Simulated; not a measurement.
## BPH$_{5}$F: geometry relaxation (part 2 of 2)

The same run, continued: BPH$_{5}$F; RKS BHLYP-D4/def2-mTZVP. The input holds or restrains some coordinates. It belongs to a series of runs on one base structure; here: pulled along the bonds that form and break, towards end B.

### Trajectory as extended XYZ, continued
```
8
Properties=species:S:1:pos:R:3:forces:R:3 step=5 energy=-12763.12273
B     0.0457   -0.4978   -0.3725    0.2764  -1.1113  -0.2202
H     0.0085    0.2643    1.9151    0.0375   0.8808   0.1021
H     1.0188    0.1150   -0.5346    0.3690   0.4864   0.1024
F    -1.1128    0.0287   -0.6519   -0.5256   0.3009  -0.2344
P     0.0852   -2.2275    0.4007   -0.4006   0.2346   1.0243
H    -0.6887   -3.1139   -0.3453    0.4993  -0.2073  -0.4074
H     1.4308   -2.6140    0.5299   -0.2341  -0.2961  -0.7789
H    -0.0031   -0.3773    2.2359   -0.0220  -0.2880   0.4121
8
Properties=species:S:1:pos:R:3:forces:R:3 step=6 energy=-12763.40567
B     0.0528   -0.5645   -0.3185    0.1479  -0.3473   0.2710
H     0.0000    0.3878    1.8907    0.0003   1.1136  -0.0619
H     1.0045    0.1174   -0.3398    0.2823   0.1151  -0.1394
F    -1.0932   -0.0264   -0.6367   -0.4937   0.2006  -0.3875
P     0.0591   -2.2895    0.4776   -0.1422   0.1687   0.8081
H    -0.6355   -3.1125   -0.3867    0.0277  -0.3040  -0.5671
H     1.3909   -2.6613    0.3401    0.1987  -0.2863  -0.4267
H     0.0060   -0.2733    2.1505   -0.0210  -0.6604   0.5036
8
Properties=species:S:1:pos:R:3:forces:R:3 step=7 energy=-12763.43127 accepted=F
B     0.0300   -0.6008   -0.1790   -1.3113   0.7958  -1.7414
H     0.0603    0.5059    1.9646    0.0343   0.7793   0.0075
H     0.9852    0.1076   -0.2417   -0.2484  -0.1656   0.1621
F    -1.1014   -0.1332   -0.7997    1.6171  -0.6841   1.1461
P     0.0286   -2.3425    0.5999    0.6711  -0.8830  -0.5509
H    -0.5683   -3.0671   -0.4635   -0.2198   0.2977   0.1953
H     1.3476   -2.7059    0.1501   -0.4442   0.3117   0.4269
H     0.0024   -0.1864    2.1465   -0.0987  -0.4516   0.3544
8
Properties=species:S:1:pos:R:3:forces:R:3 step=9 energy=-12763.53116
B     0.0475   -0.6037   -0.2075   -0.0054   0.0960  -0.2743
H    -0.0143    0.4946    1.9207   -0.0006   1.2402  -0.0622
H     1.0131    0.0736   -0.2779    0.0153  -0.0009  -0.0222
F    -1.0879   -0.0900   -0.6426    0.0842  -0.1141   0.0486
P     0.0732   -2.3520    0.5692    0.0745  -0.3137  -0.0519
H    -0.6079   -3.0384   -0.4502   -0.0240  -0.0353  -0.0492
H     1.3831   -2.7112    0.1884   -0.0912   0.0168  -0.0437
H    -0.0224   -0.1953    2.0771   -0.0528  -0.8890   0.4548
8
Properties=species:S:1:pos:R:3:forces:R:3 step=10 energy=-12763.54266
B     0.0752   -0.6048   -0.2022   -0.0072   0.0255  -0.2095
H    -0.0176    0.5001    1.9238    0.0898   1.0711  -0.0273
H     1.0398    0.0725   -0.2933    0.0079  -0.0043  -0.0057
F    -1.0682   -0.1005   -0.6199    0.0144  -0.0245  -0.0128
P     0.1085   -2.3497    0.5839    0.1603  -0.3733  -0.1957
H    -0.6338   -3.0263   -0.4036   -0.0219   0.0114   0.0149
H     1.3864   -2.7245    0.1128   -0.1029   0.0088   0.0313
H    -0.1060   -0.1892    2.0759   -0.1404  -0.7145   0.4049
8
Properties=species:S:1:pos:R:3:forces:R:3 step=11 energy=-12763.54868
B     0.0931   -0.6024   -0.1977    0.0355  -0.0441  -0.2327
H    -0.0815    0.5056    1.9233   -0.0136   0.9491  -0.0060
H     1.0572    0.0741   -0.2988    0.0075   0.0084   0.0172
F    -1.0519   -0.1067   -0.6173   -0.0381   0.0291  -0.0188
P     0.1319   -2.3468    0.5884    0.1244  -0.3932  -0.2093
H    -0.6573   -3.0133   -0.3716   -0.0015   0.0301   0.0439
H     1.3840   -2.7415    0.0703   -0.0711   0.0096   0.0297
H    -0.0911   -0.1913    2.0809   -0.0431  -0.5890   0.3759
8
Properties=species:S:1:pos:R:3:forces:R:3 step=12 energy=-12763.53166 accepted=F
B     0.1311   -0.5960   -0.2019   -0.1268  -0.0589  -0.2917
H    -0.1039    0.4841    1.9261   -0.0049   1.3971  -0.1380
H     1.0483    0.1414   -0.2393    0.1312   0.0286  -0.0174
F    -1.0106   -0.1731   -0.7104    0.0556   0.0303   0.0920
P     0.2094   -2.3303    0.6013   -0.0137  -0.3643  -0.1449
H    -0.7219   -2.9572   -0.2486    0.0061  -0.0427   0.0206
H     1.3645   -2.7944   -0.0535    0.0487   0.0312  -0.0172
H    -0.1324   -0.1968    2.1035   -0.0963  -1.0214   0.4967
8
Properties=species:S:1:pos:R:3:forces:R:3 step=13 energy=-12763.54354
B     0.1175   -0.6045   -0.1992   -0.0428   0.0187  -0.1154
H    -0.1403    0.5014    1.9120   -0.1176   1.2312  -0.0736
H     1.0646    0.0968   -0.2670    0.0733  -0.0175  -0.0456
F    -1.0310   -0.1189   -0.6245   -0.0083  -0.0088  -0.0341
P     0.1705   -2.3459    0.5923    0.0861  -0.3347  -0.2120
H    -0.6907   -2.9928   -0.3142   -0.0173  -0.0232   0.0169
H     1.3780   -2.7730    0.0053   -0.0143   0.0036   0.0098
H    -0.0843   -0.1855    2.0726    0.0411  -0.8692   0.4541
8
Properties=species:S:1:pos:R:3:forces:R:3 step=14 energy=-12763.54166
B     0.1281   -0.5986   -0.1943    0.0994   0.0134  -0.2471
H    -0.1566    0.4970    1.9184   -0.1068   1.3908  -0.1083
H     1.0852    0.0958   -0.2818   -0.0464  -0.0593   0.0160
F    -1.0190   -0.1158   -0.6239   -0.0297   0.0221   0.0002
P     0.1932   -2.3408    0.5921    0.0596  -0.3565  -0.1448
H    -0.7056   -2.9914   -0.2750   -0.0044   0.0068   0.0106
H     1.3764   -2.7798   -0.0319   -0.0018   0.0113  -0.0034
H    -0.1172   -0.1888    2.0736    0.0301  -1.0286   0.4767
```

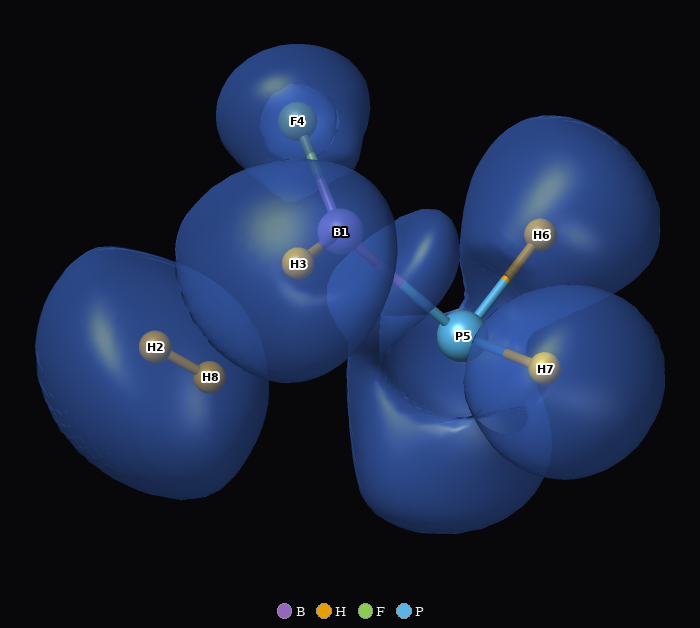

Fig. 1: Isosurface of the electron localisation function at 0.75 (blue), seen at a tilt. Only the valence region is drawn (cores and ρ < 0.01 e/Å³ removed).

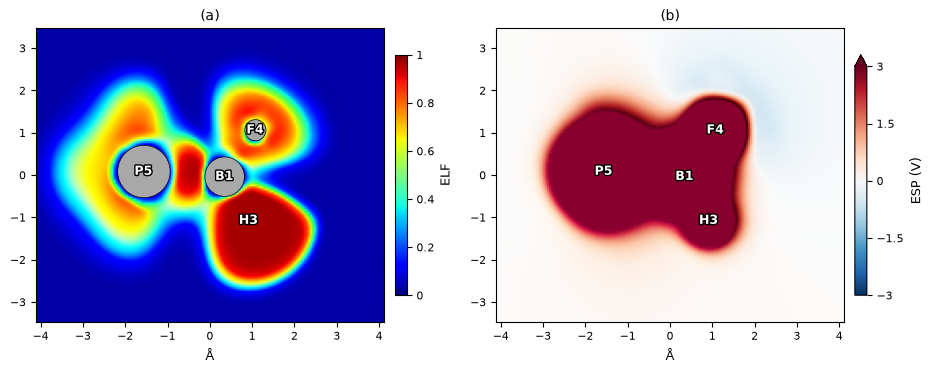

Fig. 2: (a) ELF; (b) electrostatic potential on the plane of atoms H3, B1 and F4. Grey discs, where drawn, cover atomic cores. The section cuts through B, H, F and P sites. B–P (1.91 Å): the ELF peaks at about 1 between the atoms, which marks a covalent bond. B–H (1.19 Å): the ELF climbs to about 1 towards the hydrogen, as it does in any bond to H (a covalent bond by its length).

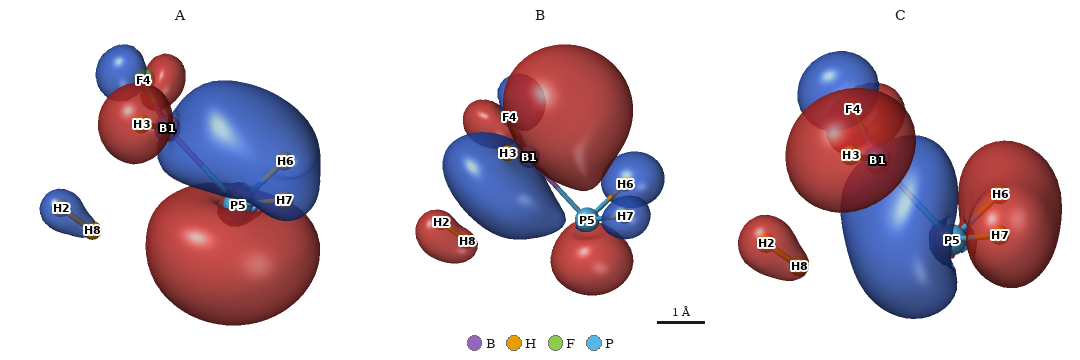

Fig. 3: Three frontier orbitals at ±0.08 Å⁻³ᐟ² (blue and red are the two phases). C is the HOMO−1 (−10.68 eV). It lies mainly on P5 (40 %), B1 (20 %), H3 (15 %), F4 (10 %) and H6 (10 %). A is the HOMO (−8.58 eV). B is the LUMO (0.24 eV). By Hirshfeld shares it lies mainly on B1 (55 %), P5 (15 %) and F4 (10 %). The HOMO–LUMO gap is 8.82 eV between the orbital energies.

This output came from the following input.

### Input
```yaml
crystal:
  periodic: [false, false, false]
  atoms:
    - { symbol: B, position_ang: [0.0, 0.0, 0.0] }
    - { symbol: H, position_ang: [0.0, 0.0, 1.54] }
    - { symbol: H, position_ang: [1.0305, 0.0, -0.595] }
    - { symbol: F, position_ang: [-1.1431, 0.0, -0.66] }
    - { symbol: P, position_ang: [0.0924, -2.0952, 0.6969] }
    - { symbol: H, position_ang: [-0.6759, -2.9172, -0.1694] }
    - { symbol: H, position_ang: [1.442, -2.5368, 0.6936] }
    - { symbol: H, position_ang: [0.0385, -0.8732, 1.6712] }
basis:
  gaussian: { orbitals: def2-mTZVP }
hamiltonian:
  xc: { name: BHLYP }
  dispersion: d4
relax:
  f_tol: 0.15
  max_steps: 25
  restrain:
    - { distance: [0, 4], at: 1.91, k: 30.0 }
    - { distance: [7, 1], at: 0.66, k: 30.0 }
    - { distance: [0, 1], at: 2.39, k: 30.0 }
    - { distance: [7, 4], at: 2.62, k: 30.0 }
output:
  orbitals: {}
```

Launch command:
```bash
dft run input.yaml --threads 1 --pin off --max-ram 2048MiB --backend cpu --events-out ev --progress --plain --runs-dir out
```

### Results in brief

| quantity | value |
| --- | --- |
| outcome | converged under the restraints of the input |
| total energy | −12763.5418 eV |
| mean-field energy | −12763.4049 eV |
| largest force (length of the vector) at the end, held atoms and coordinates included | 1.399 eV/Å |
| hardware | 1 thread of Intel Xeon @ 2.50GHz (Skylake/Cascade Lake), 32 GiB of memory available, shared host |
| wall time | 72 s |
| peak memory | 0.15 GiB |
